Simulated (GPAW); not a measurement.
# Work function of alpha-In2Te3 ferroelectric layer monolayer at several levels, part 2 of 2

How far do functional and basis move the work function of alpha-In2Te3 ferroelectric layer monolayer? Where a layer proves gapped, the work function hangs on where the smearing puts the Fermi level, and the band edges take its place.

GPAW 26.7.0; GPAW, PAW setups; layer in a repeated cell with vacuum, relaxation of atoms and in-plane cell (the session's first sound run).

So far, upper work function (eV): step 3 (plane waves, PBE) 5.16; step 4 (revPBE) 5.06; step 5 (LDA) 5.41.

## Step 6: Self-consistent run: xc = "vdW-DF2"

Level of this step: GPAW, PAW setups; slab in vacuum (GPAW).

The same geometry under vdW-DF2, to see how far the functional moves the levels against the vacuum (the van der Waals functionals take revPBE setups).

File run.py:

```python
import json
import numpy as np
from ase import Atoms
from gpaw import GPAW, PW

slab = Atoms(
    ['Te', 'In', 'Te', 'In', 'Te'],
    positions=[
        [-0.00000, -0.00000, 7.00000],
        [-0.00000, 2.53417, 8.36187],
        [-0.00000, 2.53417, 11.11619],
        [2.19466, 1.26708, 12.91231],
        [-0.00000, 0.00000, 14.37796]],
    cell=[[4.38931, -0.0, 0.0], [-2.19466, 3.80125, 0.0], [0.0, 0.0, 21.378]],
    pbc=[True, True, False])

slab.calc = GPAW(mode=PW(400), xc='vdW-DF2', kpts={'size': (9, 9, 1), 'gamma': True},
                 occupations={'name': 'fermi-dirac', 'width': 0.05}, nbands='160%',
                 convergence={'density': 1e-05}, maxiter=200,
                 poissonsolver={'dipolelayer': 'xy'},
                 symmetry={'tolerance': 1e-3}, txt='slab.txt')
result = {}
energy = slab.get_potential_energy()
fermi = slab.calc.get_fermi_level()
v = slab.calc.get_electrostatic_potential().mean((0, 1)) - fermi
n = slab.calc.get_pseudo_density().mean((0, 1))
L = slab.cell[2, 2]
z = np.arange(len(v)) * L / len(v)
low, high = slab.positions[:, 2].min(), slab.positions[:, 2].max()
below, above = np.interp([low - 4.8, high + 4.8], z, v)
slopes = [np.interp(x, z, np.gradient(v, z)) for x in (low - 4.8, high + 4.8)]
eps = np.array([[slab.calc.get_eigenvalues(k, s) for k in range(len(slab.calc.get_ibz_k_points()))]
                for s in range(slab.calc.get_number_of_spins())]) - fermi
top, bottom = eps[eps < 0].max(), eps[eps > 0].min()
dipole = slab.get_dipole_moment()[2]
print(f'energy {energy:.4f} eV, Fermi level {fermi:.4f} eV, dipole {dipole:.5f} e A')
print(f'potential 4.8 A off the faces, from the Fermi level: lower {below:.4f} eV, upper {above:.4f} eV')
print(f'slope of the potential there: lower {slopes[0]:.5f}, upper {slopes[1]:.5f} eV/A')
print(f'nearest levels on the mesh: {top:.4f} and {bottom:.4f} eV')
print('magnetic moment', round(slab.get_magnetic_moment(), 3))
result.update(energy=energy, fermi=fermi, dipole=dipole, below=below, above=above, slopes=slopes, edges=[top, bottom],
              z=z.tolist(), v=v.tolist(), n=n.tolist(), positions=slab.positions.tolist(),
              forces=slab.get_forces(apply_constraint=False).tolist(), moments=slab.get_magnetic_moments().tolist())
json.dump(result, open('result.json', 'w'))
```

Started as:

```sh
$ OMP_NUM_THREADS=1 OPENBLAS_NUM_THREADS=1 python run.py
```

The program printed:

```text
energy -519.1929 eV, Fermi level -0.3085 eV, dipole -0.07633 e A
potential 4.8 A off the faces, from the Fermi level: lower 4.7115 eV, upper 5.5298 eV
slope of the potential there: lower -0.00069, upper 0.00064 eV/A
nearest levels on the mesh: -0.3369 and 0.2136 eV
magnetic moment 0.0
```

Wall time 1.8 min (1 thread of Arm Neoverse V2, shared host); peak memory 0.48 GiB.

This step gave:

* dipole along the normal: -0.07633 e·Å
* levels nearest the Fermi level on the mesh: -0.3369, 0.2136 eV from the Fermi level
* upper work function: 5.530 eV
* lower work function: 4.712 eV
* upper ionisation energy: 5.867 eV

The electrostatic potential energy of an electron (without an applied field's), less the Fermi level, planar mean oscillates, so the rows of the table below give means over windows of 2.14 Å about each position, cut where the curve ends. Its maxima inside the range that stand out by 2 % of the span (Å: eV): 7.7: -6.74, 9.8: 2.59, 12.1: -1.80, 13.6: -4.79. Its minima: 7.1: -13.2, 8.3: -10.9, 11.1: -11.6, 12.9: -10.3, 14.3: -12.2.

Electrostatic potential energy of an electron (without an applied field's), less the Fermi level, planar mean against z; means over each step:

| z (Å) | electrostatic potential energy of an electron (without an applied field's), less the Fermi level, planar mean (eV) |
| --- | --- |
| 1.07 | 4.75 |
| 3.21 | 4.71 |
| 5.35 | 3.17 |
| 7.49 | -9.38 |
| 9.63 | -0.717 |
| 11.77 | -6.48 |
| 13.91 | -8.01 |
| 16.05 | 4.08 |
| 18.19 | 5.52 |
| 20.33 | 5.51 |

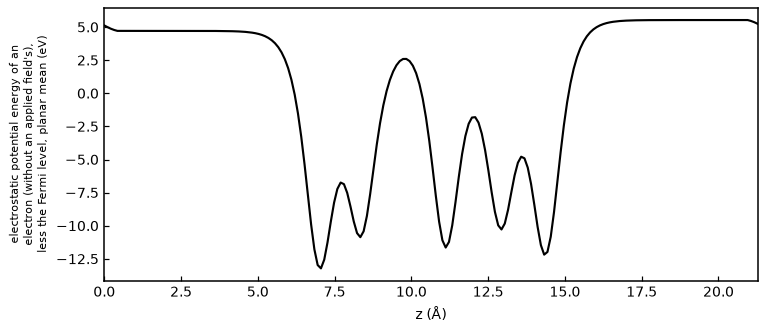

Electrostatic potential energy of an electron (without an applied field's), less the Fermi level, planar mean, plotted against z.

The highest filled level lies 0.337 eV under the Fermi level, so the ionisation energy from the upper face is 5.530 + 0.337 = 5.867 eV, against 5.541 eV in the base run.

## Step 7: Self-consistent run: xc = "RPBE"

The same geometry under RPBE, to see how far the functional moves the levels against the vacuum.

run.py: that of step 6 with these lines changed.

```diff
@@ -16,3 +16,3 @@
 
-slab.calc = GPAW(mode=PW(400), xc='vdW-DF2', kpts={'size': (9, 9, 1), 'gamma': True},
+slab.calc = GPAW(mode=PW(400), xc='RPBE', kpts={'size': (9, 9, 1), 'gamma': True},
                  occupations={'name': 'fermi-dirac', 'width': 0.05}, nbands='160%',
```

The program printed:

```text
energy -14.7062 eV, Fermi level 0.0159 eV, dipole -0.08117 e A
potential 4.8 A off the faces, from the Fermi level: lower 4.1949 eV, upper 5.0656 eV
slope of the potential there: lower -0.00016, upper 0.00020 eV/A
nearest levels on the mesh: -0.4169 and 0.2925 eV
magnetic moment 0.0
```

Wall time 77 s (1 thread); peak memory 0.26 GiB.

This step gave:

```
dipole along the normal                    : -0.08117 e·Å
levels nearest the Fermi level on the mesh : -0.4169, 0.2925 eV from the Fermi level
upper work function                        : 5.066 eV
lower work function                        : 4.195 eV
upper ionisation energy                    : 5.482 eV
```

The electrostatic potential energy of an electron (without an applied field's), less the Fermi level, planar mean oscillates, so the rows of the table below give means over windows of 2.14 Å about each position, cut where the curve ends. Its maxima inside the range that stand out by 2 % of the span (Å: eV): 7.7: -6.92, 9.8: 2.44, 12.1: -1.84, 13.6: -4.83. Its minima: 7.1: -13.4, 8.3: -11.1, 11.1: -11.8, 12.9: -10.3, 14.3: -12.3.

Electrostatic potential energy of an electron (without an applied field's), less the Fermi level, planar mean against z; means over each step:

| z (Å) | electrostatic potential energy of an electron (without an applied field's), less the Fermi level, planar mean (eV) |
| --- | --- |
| 1.07 | 4.23 |
| 3.21 | 4.19 |
| 5.35 | 2.76 |
| 7.49 | -9.57 |
| 9.63 | -0.898 |
| 11.77 | -6.54 |
| 13.91 | -8.08 |
| 16.05 | 3.71 |
| 18.19 | 5.06 |
| 20.33 | 5.04 |

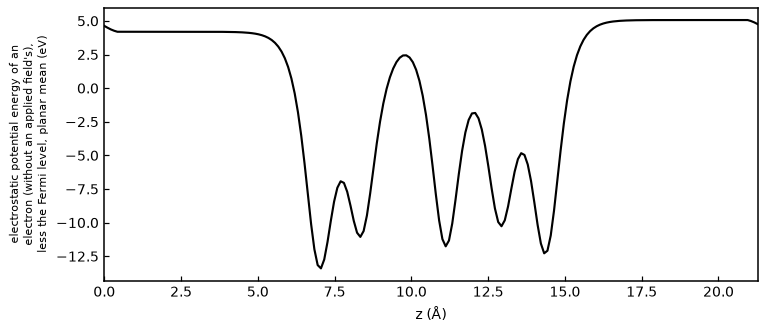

Electrostatic potential energy of an electron (without an applied field's), less the Fermi level, planar mean, plotted against z.

The highest filled level lies 0.417 eV under the Fermi level, so the ionisation energy from the upper face is 5.066 + 0.417 = 5.482 eV, against 5.541 eV in the base run.

## Step 8: OptPBE vdW: xc = "optPBE-vdW"

The same geometry under optPBE-vdW, to see how far the functional moves the levels against the vacuum (the van der Waals functionals take revPBE setups).

run.py: that of step 7 with these lines changed.

```diff
@@ -16,3 +16,3 @@
 
-slab.calc = GPAW(mode=PW(400), xc='RPBE', kpts={'size': (9, 9, 1), 'gamma': True},
+slab.calc = GPAW(mode=PW(400), xc='optPBE-vdW', kpts={'size': (9, 9, 1), 'gamma': True},
                  occupations={'name': 'fermi-dirac', 'width': 0.05}, nbands='160%',
```

The program printed:

```text
energy -91.5975 eV, Fermi level -0.2330 eV, dipole -0.07950 e A
potential 4.8 A off the faces, from the Fermi level: lower 4.5269 eV, upper 5.3795 eV
slope of the potential there: lower -0.00024, upper 0.00027 eV/A
nearest levels on the mesh: -0.3831 and 0.2595 eV
magnetic moment 0.0
```

The job ended after 92 s (1 thread; peak memory 0.48 GiB).

This step gave:

```yaml
dipole_along_the_normal: -0.07950 e·Å
levels_nearest_the_fermi_level_on_the_mesh: -0.3831, 0.2595 eV from the Fermi level
upper_work_function: 5.380 eV
lower_work_function: 4.527 eV
upper_ionisation_energy: 5.763 eV
```

The electrostatic potential energy of an electron (without an applied field's), less the Fermi level, planar mean oscillates, so the rows of the table below give means over windows of 2.14 Å about each position, cut where the curve ends. Its maxima inside the range that stand out by 2 % of the span (Å: eV): 7.7: -6.75, 9.8: 2.63, 12.1: -1.72, 13.6: -4.71. Its minima: 7.1: -13.2, 8.3: -10.9, 11.1: -11.6, 12.9: -10.2, 14.3: -12.1.

The electrostatic potential energy of an electron (without an applied field's), less the Fermi level, planar mean by z; means over each step:

| z (Å) | electrostatic potential energy of an electron (without an applied field's), less the Fermi level, planar mean (eV) |
| --- | --- |
| 1.07 | 4.56 |
| 3.21 | 4.52 |
| 5.35 | 3.04 |
| 7.49 | -9.39 |
| 9.63 | -0.697 |
| 11.77 | -6.40 |
| 13.91 | -7.94 |
| 16.05 | 3.97 |
| 18.19 | 5.37 |
| 20.33 | 5.36 |

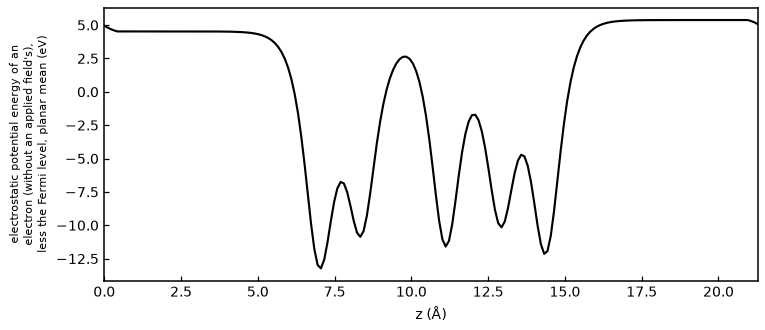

Electrostatic potential energy of an electron (without an applied field's), less the Fermi level, planar mean, plotted against z.

The highest filled level lies 0.383 eV under the Fermi level, so the ionisation energy from the upper face is 5.380 + 0.383 = 5.763 eV, against 5.541 eV in the base run.

## Step 9: Real-space grid: mode = "fd"

A real-space grid is a second complete basis, so it checks the plane-wave result.

run.py: that of step 8 with these lines changed.

```diff
@@ -3,3 +3,3 @@
 from ase import Atoms
-from gpaw import GPAW, PW
+from gpaw import GPAW
 
@@ -16,3 +16,3 @@
 
-slab.calc = GPAW(mode=PW(400), xc='optPBE-vdW', kpts={'size': (9, 9, 1), 'gamma': True},
+slab.calc = GPAW(mode='fd', h=0.18, xc='PBE', kpts={'size': (9, 9, 1), 'gamma': True},
                  occupations={'name': 'fermi-dirac', 'width': 0.05}, nbands='160%',
```

The program printed:

```text
energy -16.6483 eV, Fermi level -4.7334 eV, dipole -0.07862 e A
potential 4.8 A off the faces, from the Fermi level: lower 4.3070 eV, upper 5.1595 eV
slope of the potential there: lower -0.00021, upper 0.00020 eV/A
nearest levels on the mesh: -0.3852 and 0.2614 eV
magnetic moment 0.0
```

Run time: 3.5 min. Hardware: 1 thread; peak memory 0.77 GiB.

Numbers from this step:

| Property | Result |
| --- | --- |
| dipole along the normal | -0.07862 e·Å |
| levels nearest the Fermi level on the mesh | -0.3852, 0.2614 eV from the Fermi level |
| upper work function | 5.160 eV |
| lower work function | 4.307 eV |
| upper ionisation energy | 5.545 eV |

The electrostatic potential energy of an electron (without an applied field's), less the Fermi level, planar mean oscillates, so the rows of the table below give means over windows of 2.05 Å about each position, cut where the curve ends. Its maxima inside the range that stand out by 2 % of the span (Å: eV): 7.7: -6.76, 9.8: 2.63, 12.0: -1.66, 13.6: -4.70. Its minima: 7.0: -13.3, 8.4: -10.8, 11.1: -11.6, 12.9: -10.1, 14.3: -12.2.

Electrostatic potential energy of an electron (without an applied field's), less the Fermi level, planar mean against z; means over each step:

| z (Å) | electrostatic potential energy of an electron (without an applied field's), less the Fermi level, planar mean (eV) |
| --- | --- |
| 1.02 | 4.32 |
| 3.07 | 4.30 |
| 5.12 | 3.58 |
| 7.17 | -8.21 |
| 9.22 | -2.12 |
| 11.28 | -5.42 |
| 13.32 | -7.56 |
| 15.37 | -0.298 |
| 17.42 | 5.13 |
| 19.47 | 5.16 |

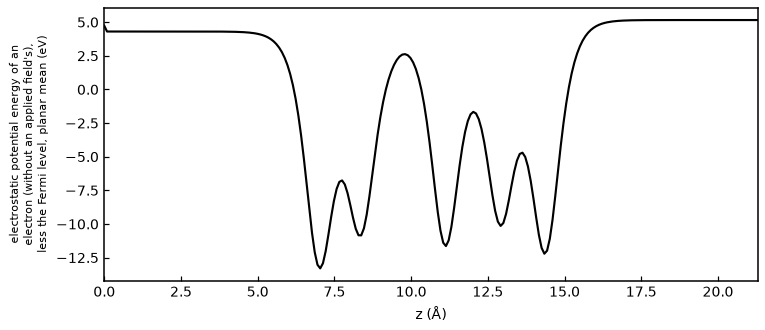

Electrostatic potential energy of an electron (without an applied field's), less the Fermi level, planar mean against z.

The highest filled level lies 0.385 eV under the Fermi level, so the ionisation energy from the upper face is 5.160 + 0.385 = 5.545 eV, against 5.541 eV in the base run.

## Step 10: Atomic orbitals: mode = "lcao"

Atom-centred orbitals end a few angstrom from the surface, which tests how much the density's tail matters.

run.py: that of step 9 with these lines changed.

```diff
@@ -16,4 +16,4 @@
 
-slab.calc = GPAW(mode='fd', h=0.18, xc='PBE', kpts={'size': (9, 9, 1), 'gamma': True},
-                 occupations={'name': 'fermi-dirac', 'width': 0.05}, nbands='160%',
+slab.calc = GPAW(mode='lcao', basis='dzp', h=0.18, xc='PBE', kpts={'size': (9, 9, 1), 'gamma': True},
+                 occupations={'name': 'fermi-dirac', 'width': 0.05}, nbands='120%',
                  convergence={'density': 1e-05}, maxiter=200,
```

The program printed:

```text
energy -14.9392 eV, Fermi level -4.4802 eV, dipole -0.08819 e A
potential 4.8 A off the faces, from the Fermi level: lower 4.0021 eV, upper 4.9584 eV
slope of the potential there: lower 0.00000, upper 0.00000 eV/A
nearest levels on the mesh: -0.3935 and 0.2698 eV
magnetic moment 0.0
```

The job ended after 64 s (1 thread; peak memory 0.34 GiB).

Numbers from this step:

- dipole along the normal: -0.08819 e·Å
- levels nearest the Fermi level on the mesh: -0.3935, 0.2698 eV from the Fermi level
- upper work function: 4.958 eV
- lower work function: 4.002 eV
- upper ionisation energy: 5.352 eV

The electrostatic potential energy of an electron (without an applied field's), less the Fermi level, planar mean oscillates, so the rows of the table below give means over windows of 2.05 Å about each position, cut where the curve ends. Its maxima inside the range that stand out by 2 % of the span (Å: eV): 7.7: -6.99, 9.8: 2.53, 12.0: -1.76, 13.6: -4.84. Its minima: 7.0: -13.5, 8.3: -11.0, 11.1: -11.6, 12.9: -10.3, 14.3: -12.3.

Table of electrostatic potential energy of an electron (without an applied field's), less the Fermi level, planar mean by z; means over each step:

| z (Å) | electrostatic potential energy of an electron (without an applied field's), less the Fermi level, planar mean (eV) |
| --- | --- |
| 1.02 | 4.01 |
| 3.07 | 4.00 |
| 5.12 | 3.38 |
| 7.17 | -8.39 |
| 9.22 | -2.19 |
| 11.28 | -5.44 |
| 13.32 | -7.69 |
| 15.37 | -0.337 |
| 17.42 | 4.95 |
| 19.47 | 4.96 |

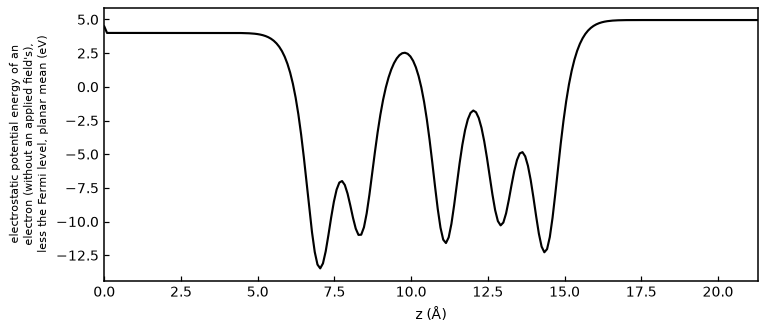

Electrostatic potential energy of an electron (without an applied field's), less the Fermi level, planar mean against z.

The highest filled level lies 0.394 eV under the Fermi level, so the ionisation energy from the upper face is 4.958 + 0.394 = 5.352 eV, against 5.541 eV in the base run.

## Step 11: All levels side by side

Times are for 1 thread of Arm Neoverse V2, shared host. The series side by side:

| no. | run | upper ionisation energy (eV) | time | memory (GiB) |
| --- | --- | --- | --- | --- |
| 1 | pw | 5.541 | 74 s | 0.26 |
| 2 | revPBE | 5.474 | 76 s | 0.26 |
| 3 | LDA | 5.729 | 75 s | 0.26 |
| 4 | vdW DF2 | 5.867 | 1.8 min | 0.48 |
| 5 | RPBE | 5.482 | 77 s | 0.26 |
| 6 | optPBE vdW | 5.763 | 92 s | 0.48 |
| 7 | fd | 5.545 | 3.5 min | 0.77 |
| 8 | lcao | 5.352 | 64 s | 0.34 |

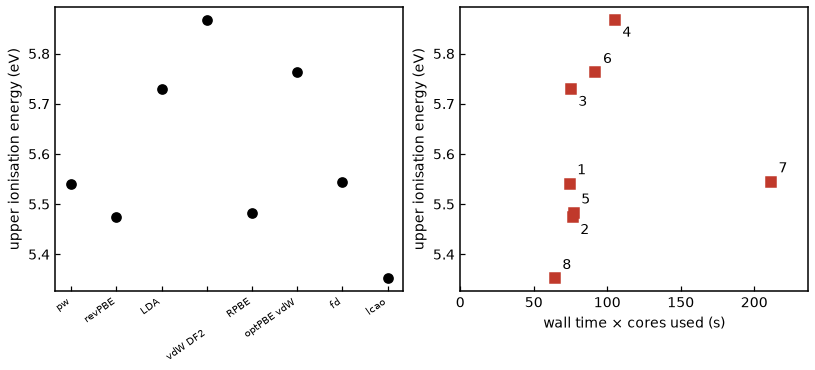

The series as plots; the last panel sets the first result against cost, with the runs numbered as in the table.

## Step 12: Side by side

Results and costs are gathered.

This step: comparison of work functions, dipole and cost (GPAW 26.7.0).

Ladder, by row:

| step | code | work function, upper (eV) | work function, lower (eV) | dipole (e Å) | wall time (s) | peak memory (GiB) | threads |
| --- | --- | --- | --- | --- | --- | --- | --- |
| pw | GPAW | 5.158 | 4.308 | -0.07923 | 74.36 | 0.26 | 1 |
| revPBE | GPAW | 5.062 | 4.197 | -0.0807 | 76.46 | 0.26 | 1 |
| LDA | GPAW | 5.409 | 4.602 | -0.0753 | 75.12 | 0.26 | 1 |
| vdW-DF2 | GPAW | 5.53 | 4.712 | -0.07633 | 105.1 | 0.48 | 1 |
| RPBE | GPAW | 5.066 | 4.195 | -0.08117 | 77.12 | 0.26 | 1 |
| optPBE-vdW | GPAW | 5.38 | 4.527 | -0.0795 | 91.93 | 0.48 | 1 |
| fd | GPAW | 5.16 | 4.307 | -0.07862 | 211.3 | 0.77 | 1 |
| lcao | GPAW | 4.958 | 4.002 | -0.08819 | 64.26 | 0.34 | 1 |

## Step 13: A changed run

One more run, with changed settings.

This step: GPAW, PAW setups; slab in vacuum (GPAW 26.7.0).

run.py: that of step 10 with these lines changed.

```diff
@@ -16,5 +16,5 @@
 
-slab.calc = GPAW(mode='lcao', basis='dzp', h=0.18, xc='PBE', kpts={'size': (9, 9, 1), 'gamma': True},
-                 occupations={'name': 'fermi-dirac', 'width': 0.05}, nbands='120%',
-                 convergence={'density': 1e-05}, maxiter=200,
+slab.calc = GPAW(mode='fd', h=0.4, xc='PBE', kpts={'size': (9, 9, 1), 'gamma': True},
+                 occupations={'name': 'fermi-dirac', 'width': 0.05}, nbands='160%',
+                 convergence={'density': 1e-05}, maxiter=100,
                  poissonsolver={'dipolelayer': 'xy'},
```

The program printed:

```text
energy -30.0140 eV, Fermi level -4.7647 eV, dipole -0.07191 e A
potential 4.8 A off the faces, from the Fermi level: lower 4.3748 eV, upper 5.1545 eV
slope of the potential there: lower -0.00024, upper 0.00024 eV/A
nearest levels on the mesh: -0.2936 and 0.1937 eV
magnetic moment 0.0
```

The job ended after 26 s (1 thread; peak memory 0.16 GiB).

The run finished. A setting was moved off its sound value on purpose, so it serves as a test and not as the result.

The fault put into the input: a grid far too coarse (mode = "fd" and h = 0.4).

Side by side:

| quantity | this run | sound run | difference |
| --- | --- | --- | --- |
| dipole along the normal (e·Å) | -0.071907 | -0.079231 | 0.00732 |
| upper work function (eV) | 5.1545 | 5.1579 | -0.00340 |
| lower work function (eV) | 4.3748 | 4.3082 | 0.0666 |
| upper ionisation energy (eV) | 5.4481 | 5.5409 | -0.0928 |

One result that differs is the dipole along the normal, -0.0719 e·Å against -0.0792 e·Å.

## Step 14: What came out

| Property | Result |
| --- | --- |
| work function, upper and lower face (Fermi level placed in the gap by the smearing) | 5.158 and 4.308 eV |
| ionisation energy from the upper face (highest filled level on the mesh) | 5.54 eV |
| electron affinity from the upper face (lowest empty Kohn-Sham level on the mesh) | 4.90 eV |
| dipole along the normal | -0.0792 e Å |

With plane waves and PBE the ionisation energy from the upper face is 5.54 eV and the Kohn-Sham electron affinity 4.90 eV. The two faces differ by 0.85 eV, the step that the slab's dipole makes (e p/(ε0 A) gives 0.86 eV), so the dipole layer is needed. The levels nearest the Fermi level on the mesh lie 0.642 eV apart, so the slab is gapped there: the smearing puts the Fermi level inside the gap, and from either face the ionisation energy is the work function plus 0.38 eV. Both are Kohn-Sham levels on the mesh, and semilocal gaps are too small, so the affinity tends to come out too large and the ionisation energy too small. Work functions of a gapped slab move with the place of the Fermi level in the gap; over the runs without a planted fault the highest filled level on the mesh lies 5.35 (lcao) to 5.87 eV (vdW-DF2) under the upper vacuum level. With elements this heavy, spin-orbit coupling can move band edges by tenths of an eV. The relaxation of atoms and cell ran in a fully periodic cell without the dipole layer, so the atoms of this polar layer felt a small spurious field. The layer's cell and atoms come from the relaxation; spin-orbit coupling and temperature are left out.

[Logs are printed without paths, hosts, clocks, repeated set-up lines and the standing remarks that a program may print on its own settings, such as how far it seeks lower states.]

[Hosts, paths, dates, database ids (printed as entryN), source tags and the programs' standing remarks are cut or masked in the printed files.]
